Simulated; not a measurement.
# I(V) of Ir(111) + 3 layers Zn(0001) / 4.0 Å vacuum / Ir(111), part 2 of 2

How does Ir(111) + 3 layers Zn(0001) / 4.0 Å vacuum / Ir(111) conduct as the bias rises, and where does the voltage fall?

unnamed code; plane-wave DFT, PBE, PAW files; density and current solved under bias between two reservoirs (Landauer), atoms on ideal sites; PAW set soft_1.

So far: The structure; Current against voltage.

### Step 2. Current against voltage (continued)

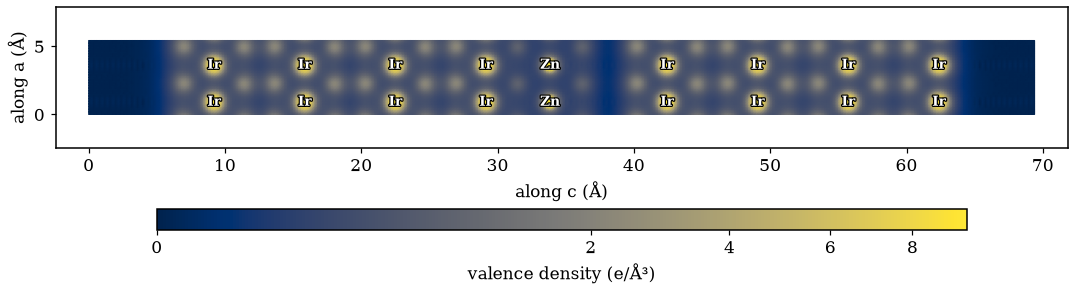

Valence density in the ca plane at fractional y = 0.667, with atoms of Ir and Zn within 0.2 Å of it. It is the smooth field of the valence electrons, not physical close to the nuclei. The colour scale is stretched toward low values.

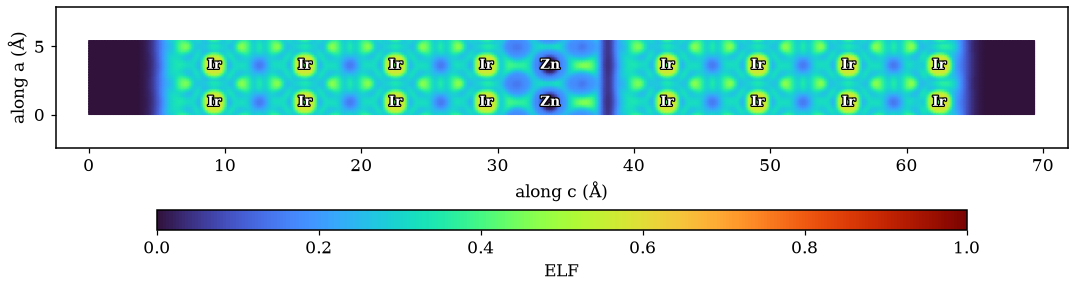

ELF in the ca plane at fractional y = 0.667, with atoms of Ir and Zn within 0.2 Å of it. It is the smooth field of the valence electrons, not physical close to the nuclei.

The biased cycles converged, and the potential of a lead differs from one period to the next by at most 37 meV, within some hundredths of an eV as wanted.

By hand: at 1 V the transmission averages 0.168 per spin between −V/2 and V/2, so I ≈ G0 T V = 7.748×10⁻⁵ S × 0.168 × 1 V = 1.3e-5 A, against 1.3e-5 A from the program's sum.

### Step 3. Slope of the curve

This step: plane-wave DFT, PBE, PAW files; density and current solved under bias between two reservoirs (Landauer), differences of the sweep; PAW set soft_1.

The dI/dV by differences by bias:

| bias (V) | dI/dV by differences (G0 a cell) |
| --- | --- |
| -0.750 | 0.188 |
| -0.250 | 0.185 |
| 0.250 | 0.163 |
| 0.750 | 0.170 |

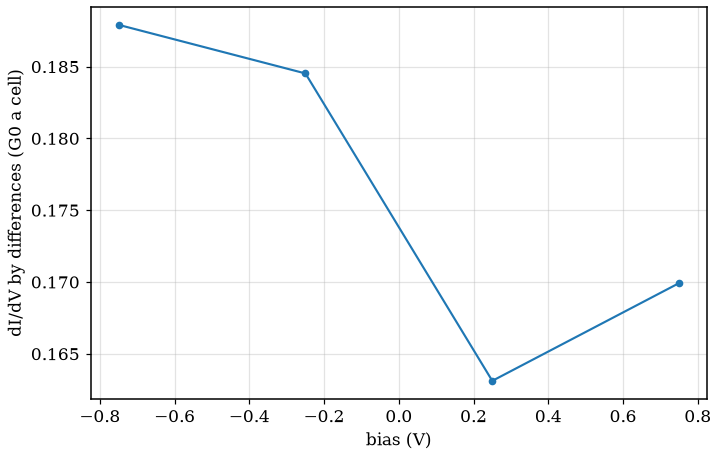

dI/dV by differences, plotted against bias.

Rectification, by row:

| \|V\| (V) | I(+V) / \|I(-V)\| |
| --- | --- |
| 0.5 | 0.884 |
| 1 | 0.8942 |

### Step 4. The same junction, with changed settings

The same run once more with an input made wrong on purpose.

This step: plane-wave DFT, PBE, PAW files; density and current solved under bias between two reservoirs (Landauer), atoms on ideal sites; changed: output.current_voltage.bias = [5].

input.yaml reads:

```yaml
crystal:
  lattice:
    - [2.7148657757, 0.0, 0.0]
    - [-1.3574328878, 2.3511427296, 0.0]
    - [0.0, 0.0, 69.3993301442]
  atoms:
    - { symbol: Ir, position: [0.0, 0.0, 0.1008655269] }
    - { symbol: Ir, position: [0.3333333333, 0.6666666667, 0.1328064493] }
    - { symbol: Ir, position: [0.6666666667, 0.3333333333, 0.1647473718] }
    - { symbol: Ir, position: [0.0, 0.0, 0.1966882943] }
    - { symbol: Ir, position: [0.3333333333, 0.6666666667, 0.2286292168] }
    - { symbol: Ir, position: [0.6666666667, 0.3333333333, 0.2605701392] }
    - { symbol: Ir, position: [0.0, 0.0, 0.2925110617] }
    - { symbol: Ir, position: [0.3333333333, 0.6666666667, 0.3244519842] }
    - { symbol: Ir, position: [0.6666666667, 0.3333333333, 0.3563929066] }
    - { symbol: Ir, position: [0.0, 0.0, 0.3883338291] }
    - { symbol: Ir, position: [0.3333333333, 0.6666666667, 0.4202747516] }
    - { symbol: Zn, position: [0.6666666667, 0.3333333333, 0.4534137311] }
    - { symbol: Zn, position: [0.3333333333, 0.6666666667, 0.4877507678] }
    - { symbol: Zn, position: [0.6666666667, 0.3333333333, 0.5220878045] }
    - { symbol: Ir, position: [0.0, 0.0, 0.5797252484] }
    - { symbol: Ir, position: [0.3333333333, 0.6666666667, 0.6116661709] }
    - { symbol: Ir, position: [0.6666666667, 0.3333333333, 0.6436070934] }
    - { symbol: Ir, position: [0.0, 0.0, 0.6755480158] }
    - { symbol: Ir, position: [0.3333333333, 0.6666666667, 0.7074889383] }
    - { symbol: Ir, position: [0.6666666667, 0.3333333333, 0.7394298608] }
    - { symbol: Ir, position: [0.0, 0.0, 0.7713707832] }
    - { symbol: Ir, position: [0.3333333333, 0.6666666667, 0.8033117057] }
    - { symbol: Ir, position: [0.6666666667, 0.3333333333, 0.8352526282] }
    - { symbol: Ir, position: [0.0, 0.0, 0.8671935507] }
    - { symbol: Ir, position: [0.3333333333, 0.6666666667, 0.8991344731] }
kpoints:
  mp_grid: { grid: [8, 8, 1] }
hamiltonian:
  xc: pbe
  pseudopotentials: { kind: paw, paw: { folder: soft_1 } }
scf:
  occupations: { method: fermi_dirac, width: 0.1 }
  max_iter: 80
output:
  current_voltage:
    leads: [[4, 5], [18, 19]]
    bias: [5]
    kmesh: [18, 18]
    de: 0.036
    electrode_ends: [13, 14]
  write_potential: true
  write_density: true
  volumetric_format: npy
```

Launch:

```console
$ dft run input.yaml --threads 4 --pin off --max-ram 15360MiB --backend cpu --events-out ev --progress --plain --runs-dir out
```

Numbers of over 12 decimals in the logs are rounded to 6 here.

Log:

```text
Error: invalid value for `output.current_voltage.bias`: must be finite and in [-4, 4]; got 5 V
```

The job ended after 0.04 s (4 threads of Arm Neoverse V1, shared host; peak memory 0.063 GiB).

The input was rejected at the start.

The program's message: “Error: invalid value for `output.current_voltage.bias`: must be finite and in [-4, 4]; got 5 V”

The change that led to it: output.current_voltage.bias = [5].

### Step 5. Results

```yaml
conductance_at_0_v: 2.3e14 S/m²
current_density_at_minus_1_v: -2.26e14 A/m²
current_density_at_minus_0p5_v: -1.12e14 A/m²
current_density_at_0p5_v: 9.90e13 A/m²
current_density_at_1_v: 2.02e14 A/m²
voltage_drop_at_1_v: 0.929 V
```

**Reading.** The junction passes 2.0e14 A/m² at 1 V and has a conductance of 2.3e14 S/m² at 0 V. With 0.19 G0 per surface cell the junction lies between tunnelling and contact. 92.9 % of the bias falls between the cuts in the two leads at 1 V, the rest at the reservoirs. From 0.5 to 1 V in size, I/V changes by a factor of 1.0 on the positive branch (near linear) and 1.0 on the negative one (near linear). At ±1 V the current is 1.1 times larger when the upper lead has the higher Fermi level, and the half mesh gives the same sense (1.3). On every other k-point the current differs by up to 13 % (at 0.5 V), so the mesh isn't converged. Spin-orbit coupling is left out, which matters for Ir. Zn(0001) is stretched by 1.9 % in plane to fit Ir(111), at its own atomic volume.

[Logs are printed without paths, hosts, clocks, repeated set-up lines and the standing remarks that a program may print on its own settings, such as how far it seeks lower states.]

[Hosts, paths, dates, database ids (printed as entryN), source tags and the programs' standing remarks are cut or masked in the printed files.]
